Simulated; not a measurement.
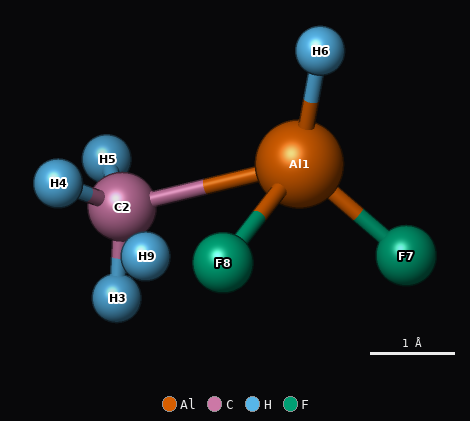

The starting structure (ball-and-stick view, seen at a tilt; atoms are numbered from 1 in the order of the input). Sticks mark near contacts.

**CH5AlF2: geometry relaxation**

CH5AlF2, computed with RKS r2SCAN/def2-SVP.

The input holds or restrains some coordinates. It belongs to a series of runs on one base structure; here: pulled along the bonds that form and break, towards end B. Figures and captions count atoms from 1; the log counts them from 0 in places.

The program's output
```
The last accepted step is kept in [file] (removed where the run ends without a failure and the disk answers)
Engine: dft, x86_64-unknown-linux-gnu
Functional definition: r2SCAN
  parameter k0 = 0.174
  parameter k1 = 0.065
  parameter a1 = 4.9479
  exchange = r2scan_x(k0 = k0, k1 = k1, a1 = a1)
  correlation = r2scan_c
937 factors; their error is unknown
mean field evaluation 1: about -13131.8517 eV, gradient 6.1e1 eV
mean field evaluation 2: about -13119.9883 eV, gradient 9.7e1 eV
mean field evaluation 4: about -13139.3464 eV, gradient 5.0e0 eV
mean field evaluation 8: about -13139.4169 eV, gradient 1.3e-1 eV
mean field evaluation 16: about -13139.3714 eV, gradient 5.9e-5 eV
mean field -13139.37140634 eV, -482.8629929972 hartree, gradient 5.7e-6 eV, S^2 0.000000; 0 other end points of the search recorded, 0 dependent functions left out
the calculation of the forces begins
reference -13139.37141827 eV, -482.8629934355 hartree; 21, 21 occupied and 64, 64 virtual orbitals, 937 factors
relax step   1: F+E_penalty+E_count = -13139.37140634 eV  Δ(F+E_penalty+E_count) = +0.000e0 eV  max|allowed force component| = 3.041e0 eV/Å  E_restraint = 24.37291561 eV  max|allowed force component, restraints' pulls added| = 2.374e1 eV/Å  Δτ_max = 0.0000 Å  (28 SCF iters, accepted)
  distance Al 0 - F 7 = 1.9900 Å
  distance H 8 - C 1 = 1.4174 Å
  distance Al 0 - C 1 = 2.3200 Å
  distance H 8 - F 7 = 1.2727 Å
these checks for a lower state are left out or cut short: starts, cluster_reference, orbital_swaps, neighbouring_geometries, increment
937 factors; their error is unknown
mean field -13138.84550110 eV, -482.8436663361 hartree, gradient 1.1e-5 eV, S^2 0.000000; 0 other end points of the search recorded, 0 dependent functions left out
[... from here on the field's lines of each further geometry are left out, up to the last ...]
relax step   2: F+E_penalty+E_count = -13138.84550110 eV  Δ(F+E_penalty+E_count) = +5.259e-1 eV  max|allowed force component| = 3.460e0 eV/Å  E_restraint = 9.96160244 eV  max|allowed force component, restraints' pulls added| = 1.682e1 eV/Å  Δτ_max = 0.1948 Å  (35 SCF iters, accepted)
relax step   3: F+E_penalty+E_count = -13139.28710477 eV  Δ(F+E_penalty+E_count) = -4.416e-1 eV  max|allowed force component| = 3.247e0 eV/Å  E_restraint = 1.72373175 eV  max|allowed force component, restraints' pulls added| = 6.439e0 eV/Å  Δτ_max = 0.1921 Å  (33 SCF iters, accepted)
relax step   4: F+E_penalty+E_count = -13140.82059670 eV  Δ(F+E_penalty+E_count) = -1.533e0 eV  max|allowed force component| = 2.476e0 eV/Å  E_restraint = 0.05966051 eV  max|allowed force component, restraints' pulls added| = 2.060e0 eV/Å  Δτ_max = 0.1945 Å  (33 SCF iters, accepted)
relax step   5: F+E_penalty+E_count = -13141.79114495 eV  Δ(F+E_penalty+E_count) = -9.705e-1 eV  max|allowed force component| = 1.569e0 eV/Å  E_restraint = 0.00786544 eV  max|allowed force component, restraints' pulls added| = 1.754e0 eV/Å  Δτ_max = 0.1949 Å  (27 SCF iters, accepted)
relax step   6: F+E_penalty+E_count = -13141.92315742 eV  Δ(F+E_penalty+E_count) = -1.320e-1 eV  max|allowed force component| = 1.213e0 eV/Å  E_restraint = 0.00807306 eV  max|allowed force component, restraints' pulls added| = 1.393e0 eV/Å  Δτ_max = 0.2000 Å  (28 SCF iters, accepted)
relax step   7: F+E_penalty+E_count = -13142.06123259 eV  Δ(F+E_penalty+E_count) = -1.381e-1 eV  max|allowed force component| = 5.778e-1 eV/Å  E_restraint = 0.00713581 eV  max|allowed force component, restraints' pulls added| = 6.740e-1 eV/Å  Δτ_max = 0.1943 Å  (28 SCF iters, accepted)
relax step   8: F+E_penalty+E_count = -13142.08511939 eV  Δ(F+E_penalty+E_count) = -2.389e-2 eV  max|allowed force component| = 4.775e-1 eV/Å  E_restraint = 0.00530192 eV  max|allowed force component, restraints' pulls added| = 3.378e-1 eV/Å  Δτ_max = 0.2000 Å  (27 SCF iters, accepted)
relax step   9: F+E_penalty+E_count = -13142.11616619 eV  Δ(F+E_penalty+E_count) = -3.105e-2 eV  max|allowed force component| = 3.948e-1 eV/Å  E_restraint = 0.00472423 eV  max|allowed force component, restraints' pulls added| = 1.218e-1 eV/Å  Δτ_max = 0.1794 Å  (27 SCF iters, accepted)
relax step  10: F+E_penalty+E_count = -13142.11147210 eV  Δ(F+E_penalty+E_count) = +4.694e-3 eV  max|allowed force component| = 3.805e-1 eV/Å  E_restraint = 0.00623291 eV  max|allowed force component, restraints' pulls added| = 3.238e-1 eV/Å  Δτ_max = 0.1972 Å  (27 SCF iters, rejected (line search))
the calculation of the forces begins
reference -13142.12214721 eV, -482.9640808595 hartree; 21, 21 occupied and 64, 64 virtual orbitals, 937 factors
relax step  11: F+E_penalty+E_count = -13142.12213452 eV  Δ(F+E_penalty+E_count) = -5.968e-3 eV  max|allowed force component| = 3.194e-1 eV/Å  E_restraint = 0.00396725 eV  max|allowed force component, restraints' pulls added| = 1.437e-1 eV/Å  Δτ_max = 0.0958 Å  (27 SCF iters, accepted)
  distance Al 0 - F 7 = 1.6777 Å
  distance H 8 - C 1 = 1.1090 Å
  distance Al 0 - C 1 = 3.1632 Å
  distance H 8 - F 7 = 2.1282 Å
937 factors; their error is unknown
mean field evaluation 96: about -13141.6718 eV, gradient 1.5e1 eV
```

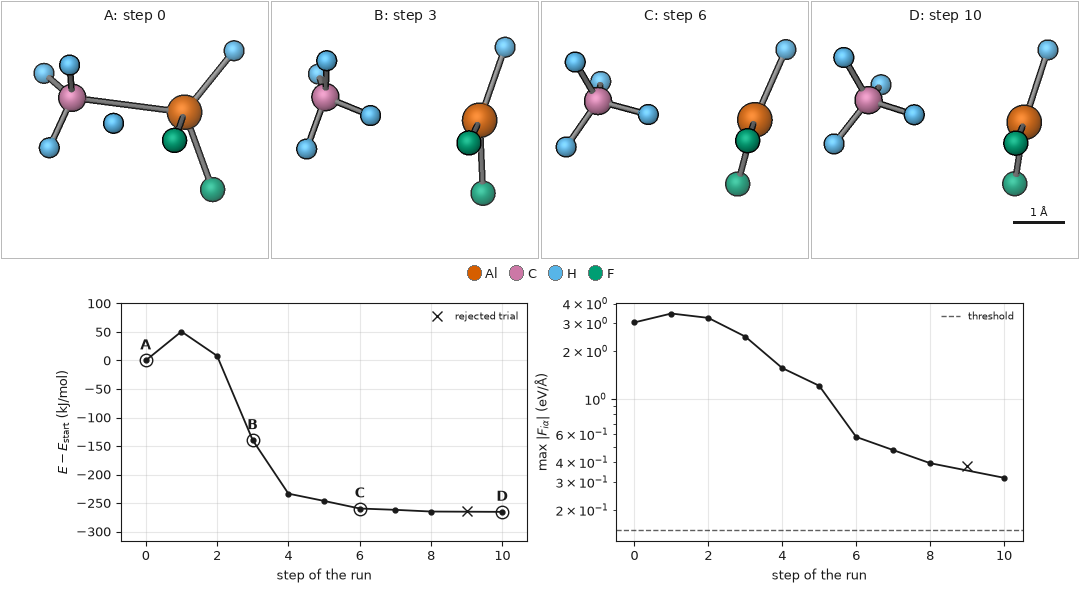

Frames of the restrained relaxation (ball-and-stick view, seen at a tilt) above the curves, on which the letters mark them (the first geometry is step 0 here and step 1 in the log).

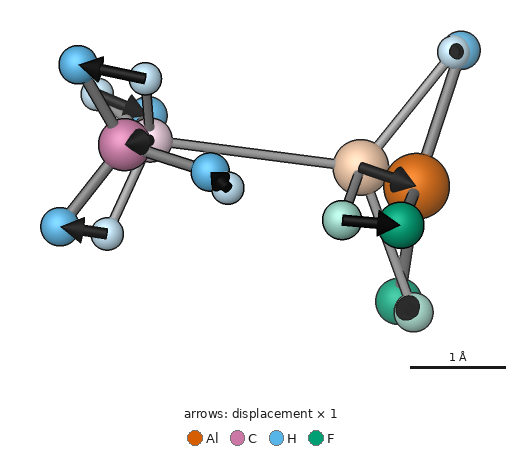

Start (faint) and end (solid) with the displacements as black arrows, at true length (ball-and-stick view, seen at a tilt). The two geometries are laid on each other by the best rigid fit. H4 moves most after the best rigid fit: 0.73 Å. Largest moves by element: H 0.73 Å, Al 0.69 Å, F 0.62 Å, C 0.40 Å. Among the contacts that change: Al1–C2 2.320 → 3.163 Å, Al1–F8 1.990 → 1.678 Å, C2–H9 1.417 → 1.109 Å, Al1–F7 1.690 → 1.663 Å. Among the angles that change: F7–Al1–F8 92.7° → 117.5°, H6–Al1–F8 105.6° → 120.9°. The energy falls by 265.4 kJ/mol in 10 geometry steps. The largest force component goes from 3 to 0.32 eV/Å. The line search rejected the trial step at point 9 (counted from 0) and went back. (Atoms are counted from 1 in the order of the input.)

```
mean field -13142.12213452 eV, -482.9640803932 hartree, gradient 1.6e-5 eV, S^2 0.000000; 1 other end points of the search recorded, 0 dependent functions left out
the calculation of the forces begins
reference -13142.12214721 eV, -482.9640808595 hartree; 21, 21 occupied and 64, 64 virtual orbitals, 937 factors
Total energy: -13142.12214721 eV, -482.9640808595 hartree
Atom 0 at    -0.039775    -0.451234    -0.504255 Å, force    -0.143381    -0.264075     0.205095 eV/Å
Atom 1 at    -0.044727    -0.240234     2.651937 Å, force    -0.027684    -0.058836    -0.227449 eV/Å
Atom 2 at    -1.006386    -0.236647     3.185588 Å, force     0.063870     0.023743    -0.044748 eV/Å
Atom 3 at     0.775219    -0.439587     3.356733 Å, force    -0.030192     0.028490    -0.057435 eV/Å
Atom 4 at     0.112209     0.750998     2.190655 Å, force    -0.007644    -0.078489     0.041990 eV/Å
Atom 5 at     1.354029     0.148180    -0.879629 Å, force    -0.013313     0.013596     0.035253 eV/Å
Atom 6 at    -1.443325     0.401556    -0.764270 Å, force     0.143713    -0.096311     0.058020 eV/Å
Atom 7 at    -0.183767    -2.039842     0.015778 Å, force     0.002372     0.251426    -0.319403 eV/Å
Atom 8 at    -0.066377    -1.052890     1.897662 Å, force     0.012259     0.180456     0.308678 eV/Å
Dipole moment:     0.236560     0.122185     0.108094 e Å
```

Trajectory as extended XYZ (Å, eV, eV/Å), 11 frames, from step=1 to step=11
```
9
Properties=species:S:1:pos:R:3:forces:R:3 step=1 energy=-13139.37141
Al    0.0000    0.0000    0.0000   -0.8894  -2.5295   1.5500
C     0.0000    0.0000    2.3200   -0.5106  -0.1504  -1.5173
H    -0.9996   -0.3092    2.6905    0.0701   0.4187   0.4629
H     0.7676   -0.7111    2.6905    0.2764   0.3852   0.6123
H     0.2320    1.0203    2.6905    0.0159  -0.4734  -0.0541
H     1.3510    0.0000   -0.7800    0.2142   0.4855  -0.0087
F    -1.4635    0.0000   -0.8450    0.4159   0.7287   0.3519
F    -0.2549   -1.8712    0.6275    0.3590   1.1796   1.6443
H    -0.1755   -1.2885    1.7562    0.0485  -0.0444  -3.0412
9
Properties=species:S:1:pos:R:3:forces:R:3 step=2 energy=-13138.84550
Al    0.0016   -0.1055   -0.1637   -1.2237  -3.4604   2.3335
C    -0.0078   -0.0327    2.4731   -0.4961  -1.0792  -2.3120
H    -1.0213   -0.3127    2.7178   -0.6756   0.1394   1.5945
H     0.7873   -0.7229    2.7203    0.8324  -0.1590   1.9046
H     0.2328    1.0196    2.7039    0.0689  -0.3578  -0.6288
H     1.3682    0.0062   -0.7962    0.8430   0.6498  -0.3490
F    -1.4956    0.0118   -0.8672   -0.1734   0.9250  -0.1741
F    -0.2502   -1.8625    0.4844    0.5208   1.3459   0.1443
H    -0.1578   -1.1611    1.8778    0.3036   1.9963  -2.5130
9
Properties=species:S:1:pos:R:3:forces:R:3 step=3 energy=-13139.28710
Al   -0.0146   -0.2437   -0.2962   -0.5870  -2.9620   1.4882
C    -0.0168   -0.0629    2.6097   -0.0466  -0.3861  -1.3413
H    -1.0434   -0.3133    2.7724   -1.0482   0.0656   2.3656
H     0.8085   -0.7313    2.7837    0.9821  -0.2376   2.7512
H     0.2347    1.0156    2.6768   -0.0416  -0.6511  -1.1666
H     1.3878    0.0245   -0.8030    0.6865   0.7081  -0.2092
F    -1.5184    0.0389   -0.8809   -0.6554   1.1111  -0.3957
F    -0.2408   -1.8760    0.2933    0.5320   0.7543  -0.2452
H    -0.1398   -1.0115    1.9945    0.1781   1.5977  -3.2471
9
Properties=species:S:1:pos:R:3:forces:R:3 step=4 energy=-13140.82060
Al   -0.0239   -0.3898   -0.4243   -0.8180  -0.6771   0.1811
C    -0.0198   -0.0789    2.6832    0.0106  -1.2768  -0.8896
H    -1.0579   -0.3061    2.9382    0.0454   0.3379   1.8358
H     0.8222   -0.7281    2.9694   -0.0670   0.5168   2.0598
H     0.2321    0.9967    2.6085   -0.1132  -0.6238  -0.7548
H     1.4131    0.0694   -0.8036   -0.0108   0.3714  -0.0108
F    -1.5529    0.1027   -0.8925    0.5211   0.5328   0.0125
F    -0.2279   -1.9469    0.1425    0.2964  -0.3990   0.0426
H    -0.1280   -0.8789    1.9288    0.1356   1.2179  -2.4765
9
Properties=species:S:1:pos:R:3:forces:R:3 step=5 energy=-13141.79114
Al   -0.0567   -0.4509   -0.4888    1.4313  -1.5688   0.7010
C    -0.0218   -0.1119    2.6751   -0.1223  -1.5256  -0.4552
H    -1.0339   -0.2910    3.0996    0.6492   0.3201   0.4879
H     0.8034   -0.6976    3.1509   -0.6050   0.6768   0.4610
H     0.2231    0.9568    2.5667   -0.0664  -0.2962  -0.2684
H     1.3859    0.1014   -0.7997   -0.2634   0.1402   0.0342
F    -1.5016    0.1388   -0.8816   -1.4149   1.0631  -0.4851
F    -0.2253   -2.0387    0.0579    0.2499   0.2953  -0.2259
H    -0.1159   -0.7665    1.7701    0.1417   0.8951  -0.2495
9
Properties=species:S:1:pos:R:3:forces:R:3 step=6 energy=-13141.92316
Al   -0.0201   -0.4825   -0.5132    0.7246  -1.0904   0.6597
C    -0.0471   -0.1262    2.6487   -0.0416  -1.2134  -0.3817
H    -1.0442   -0.2779    3.1035    0.4385   0.2589   0.3351
H     0.7717   -0.6552    3.1787   -0.3934   0.4932   0.3869
H     0.1865    0.9376    2.4924   -0.0544  -0.2167  -0.2266
H     1.4010    0.0944   -0.8598   -0.2138   0.0631  -0.0352
F    -1.4806    0.2120   -0.6966   -0.7823   0.7531  -0.2933
F    -0.1876   -2.0647    0.0385    0.2411   0.2137  -0.3507
H    -0.1224   -0.7972    1.7580    0.0813   0.7386  -0.0941
9
Properties=species:S:1:pos:R:3:forces:R:3 step=7 energy=-13142.06123
Al    0.0083   -0.4736   -0.5030   -0.2754  -0.5210   0.1877
C    -0.0678   -0.1792    2.6438    0.3699  -0.5778   0.3061
H    -1.0498   -0.2535    3.1445    0.1695   0.1036  -0.1782
H     0.7182   -0.5719    3.3458   -0.5028   0.4091  -0.5420
H     0.1428    0.8692    2.3738   -0.0070  -0.1642   0.0081
H     1.3857    0.0790   -1.0309   -0.2021   0.0338   0.1189
F    -1.4520    0.3190   -0.5965    0.2785   0.0919  -0.0427
F    -0.1419   -2.0730    0.0011    0.1589   0.3378  -0.3075
H    -0.0863   -0.8757    1.7715    0.0104   0.2868   0.4495
9
Properties=species:S:1:pos:R:3:forces:R:3 step=8 energy=-13142.08512
Al   -0.0650   -0.5107   -0.5051    0.2600  -0.0041   0.1937
C    -0.0384   -0.2073    2.6424    0.0408  -0.0751  -0.2988
H    -1.0560   -0.3373    3.0434    0.1264  -0.0186  -0.1068
H     0.7053   -0.4671    3.4073   -0.0093   0.0233  -0.0022
H     0.1057    0.8386    2.3375   -0.0022   0.0366   0.0171
H     1.3426    0.0839   -0.9502   -0.3378  -0.2115   0.1070
F    -1.4244    0.4327   -0.6587    0.0605  -0.1705   0.0219
F    -0.2238   -2.0891    0.0461   -0.0063   0.2979  -0.4095
H     0.1111   -0.9034    1.7875   -0.1320   0.1221   0.4775
9
Properties=species:S:1:pos:R:3:forces:R:3 step=9 energy=-13142.11617
Al   -0.0330   -0.4735   -0.5122   -0.0909  -0.3649   0.3948
C    -0.0478   -0.2162    2.6403   -0.0269  -0.1692  -0.2600
H    -1.0226   -0.2764    3.1395    0.0001   0.0319   0.0593
H     0.7604   -0.4540    3.3428   -0.0003   0.0293   0.0395
H     0.0941    0.8034    2.2548    0.0180   0.0117  -0.0575
H     1.3608    0.1019   -0.8975    0.0574   0.0586  -0.0454
F    -1.4309    0.4016   -0.6693    0.0044   0.0172  -0.0379
F    -0.1856   -2.0604    0.0092    0.0114   0.2043  -0.3497
H    -0.0383   -0.9860    1.8426    0.0269   0.1812   0.2569
9
Properties=species:S:1:pos:R:3:forces:R:3 step=10 energy=-13142.11147 accepted=F
Al   -0.0464   -0.4269   -0.4886   -0.2334  -0.3805  -0.0259
C    -0.0373   -0.2448    2.6698   -0.1547  -0.1996  -0.3609
H    -0.9923   -0.2430    3.2162    0.0986   0.0560  -0.0099
H     0.7973   -0.4358    3.3548    0.0216   0.0222   0.0250
H     0.1074    0.7411    2.1951   -0.0052  -0.0444   0.0228
H     1.3501    0.1493   -0.8746    0.0439   0.0837   0.1005
F    -1.4475    0.3899   -0.8654    0.1880  -0.0819   0.1678
F    -0.1988   -2.0195    0.0172   -0.0027   0.2781  -0.2357
H    -0.0754   -1.0700    1.9256    0.0439   0.2664   0.3164
9
Properties=species:S:1:pos:R:3:forces:R:3 step=11 energy=-13142.12213
Al   -0.0398   -0.4512   -0.5043   -0.1434  -0.2641   0.2051
C    -0.0447   -0.2402    2.6519   -0.0277  -0.0588  -0.2274
H    -1.0064   -0.2366    3.1856    0.0639   0.0237  -0.0447
H     0.7752   -0.4396    3.3567   -0.0302   0.0285  -0.0574
H     0.1122    0.7510    2.1907   -0.0076  -0.0785   0.0420
H     1.3540    0.1482   -0.8796   -0.0133   0.0136   0.0353
F    -1.4433    0.4016   -0.7643    0.1437  -0.0963   0.0580
F    -0.1838   -2.0398    0.0158    0.0024   0.2514  -0.3194
H    -0.0664   -1.0529    1.8977    0.0123   0.1805   0.3087
```

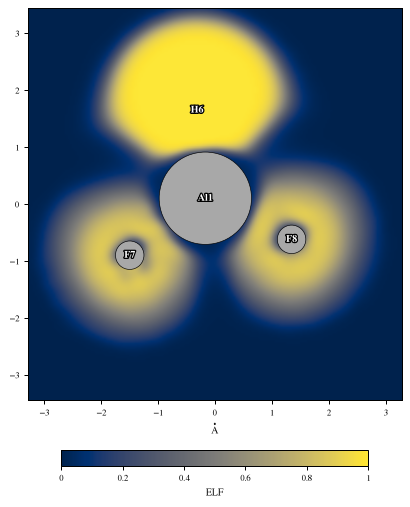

ELF on the plane of atoms F7, Al1 and F8. Grey discs, where drawn, cover atomic cores. Atoms in the plane: Al, H and F. Al–F (1.66 Å): the ELF peaks at about 0.85 in the valence shell of F, 0.6 Å from its nucleus, and is about 0.30 at the midpoint. Al–H (1.56 Å): the ELF climbs to about 1 towards the hydrogen, as it does in any bond to H.

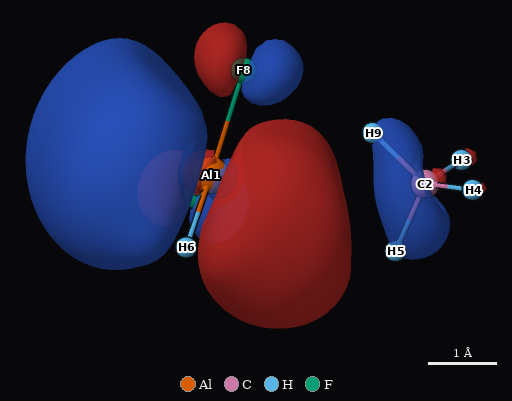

One frontier orbital at ±0.08 Å⁻³ᐟ² (red and blue are the two phases), seen from the side. The LUMO, at −0.84 eV. It lies mainly on Al1 (70 %).

The run was set up as follows.

Input
```yaml
crystal:
  periodic: [false, false, false]
  atoms:
    - { symbol: Al, position_ang: [0.0, 0.0, 0.0] }
    - { symbol: C, position_ang: [0.0, 0.0, 2.32] }
    - { symbol: H, position_ang: [-0.9996, -0.3092, 2.6905] }
    - { symbol: H, position_ang: [0.7676, -0.7111, 2.6905] }
    - { symbol: H, position_ang: [0.232, 1.0203, 2.6905] }
    - { symbol: H, position_ang: [1.351, 0.0, -0.78] }
    - { symbol: F, position_ang: [-1.4635, 0.0, -0.845] }
    - { symbol: F, position_ang: [-0.2549, -1.8712, 0.6275] }
    - { symbol: H, position_ang: [-0.1755, -1.2885, 1.7562] }
basis:
  gaussian: { orbitals: def2-SVP }
hamiltonian:
  xc: r2scan
relax:
  f_tol: 0.15
  max_steps: 25
  restrain:
    - { distance: [0, 7], at: 1.69, k: 30.0 }
    - { distance: [8, 1], at: 1.11, k: 30.0 }
    - { distance: [0, 1], at: 3.17, k: 30.0 }
    - { distance: [8, 7], at: 2.12, k: 30.0 }
output:
  orbitals: {}
```

Command:
```bash
dft run input.yaml --threads 2 --pin off --max-ram 3072MiB --backend cpu --events-out ev --progress --plain --runs-dir out
```

Key numbers

```csv
quantity,value
outcome,converged under the restraints of the input
total energy,−13142.1221 eV
mean-field energy,−13142.1221 eV
"largest force (length of the vector) at the end, held atoms and coordinates included",0.406 eV/Å
hardware,"2 threads of Intel Xeon (Granite Rapids), 32 GiB of memory available, shared host"
wall time,12 s (CPU time 23 s)
peak memory,0.16 GiB
```
